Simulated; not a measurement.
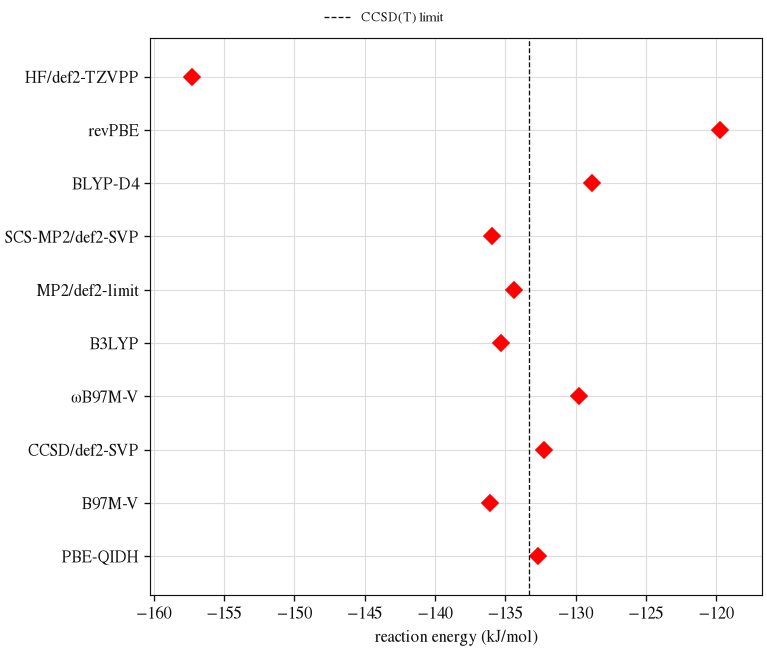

Electronic reaction energy of CH₆OSSi (OC[SiH2]S) + AlH₃O ([OH][AlH2]) → AlSiH₅SO ([AlH2][O][SiH2]S) + CH₄O (CO) (SMILES in brackets) at several levels (functionals in def2-TZVPP unless a basis is named), isolated molecules at PBE0-D4 triple-zeta geometries, minima by their frequencies, no zero-point or thermal terms. The line is frozen-core CCSD(T) at the basis limit (MP2 extrapolated from triple and quadruple zeta, plus CCSD(T) less MP2 in a smaller set). PBE-QIDH holds a correlation term that converges slowly with the basis, so part of the distance to the limit is basis error. No dispersion term is added to revPBE, B3LYP and PBE-QIDH. The distance of SCS-MP2/def2-SVP and CCSD/def2-SVP to the limit includes basis error.

**What range do the values span, the line included?**

From −157.2 kJ/mol (HF/def2-TZVPP) to −119.7 kJ/mol (revPBE).

**What do zero-point energy and temperature add?**

Zero-point change 3.6 kJ/mol; at 298.15 K and 1 bar the CCSD(T) limit plus thermal terms gives an enthalpy of reaction of −128.6 and a free energy of −133.4 kJ/mol (harmonic PBE0-D4 modes, ideal gas).

Note: one conformer of each flexible molecule.
